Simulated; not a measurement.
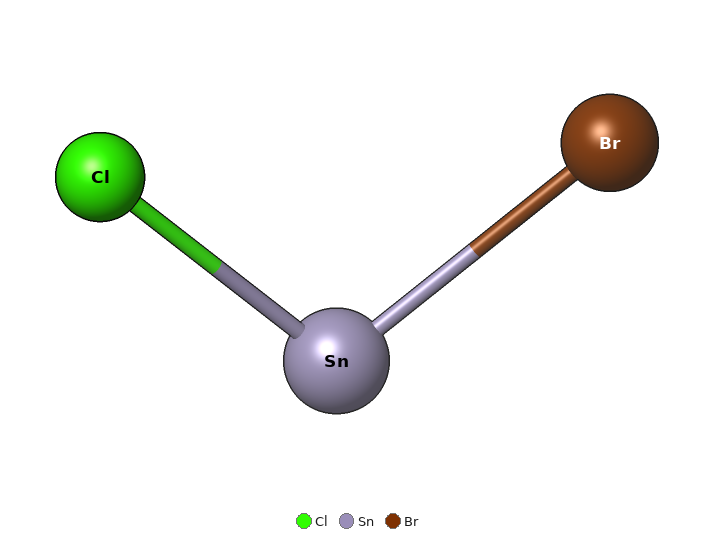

The structure as it stands in the input.

The calculation was set up as follows.

```yaml
crystal:
  periodic: [false, false, false]
  atoms:
    - {symbol: Cl, position_ang: [0.580523, 1.710844, 0.495184]}
    - {symbol: Sn, position_ang: [-0.926950, 0.176870, -0.484822]}
    - {symbol: Br, position_ang: [0.335528, -1.952514, -0.023563]}
basis:
  gaussian: {orbitals: def2-SVP}
hamiltonian: {xc: {name: revPBE}, dispersion: d4}
md: {timestep: 0.5 fs, n_steps: 30, ensemble: nve, temperature: 700, initial_velocities: maxwell_boltzmann, seed: 651}
```

Command:

```sh
dft run in.yaml --threads 4 --pin off --events-out ev --progress --plain --max-ram 10444MiB
```

Output (its end):

```
mean field -88383.96842363 eV, -3248.0509307627 hartree, gradient 2.4e-5 eV, S^2 0.000000; 1 other end points of the search recorded, 0 dependent functions left out
the calculation of the forces begins
reference -88383.96846037 eV, -3248.0509321130 hartree; 37, 37 occupied and 39, 39 virtual orbitals, 831 factors
md step    30: t =    15.00 fs  T =   436.6 K  F+E_penalty+E_count = -88384.19206378 eV  E_kin = 0.056433 eV  conserved = -88384.13563096 eV  (26 SCF iters)
Total energy: -88384.19210052 eV, -3248.0591507371 hartree
Atom 0 at     0.535384     1.740363     0.473784 Å, force     0.899259     0.894446     0.582436 eV/Å
Atom 1 at    -0.909708     0.188514    -0.474234 Å, force    -1.134086    -0.566167    -0.675370 eV/Å
Atom 2 at     0.329939    -1.982909    -0.029798 Å, force     0.234826    -0.328278     0.092935 eV/Å
Dipole moment:    -0.475304     0.147423    -0.242546 e Å
```

The calculation finished and met its thresholds.

The calculation behind this (3 atoms in its input) took 16 s (wall time) on 4 threads of Arm Neoverse V1. The host was shared with other jobs. The program was a development build.
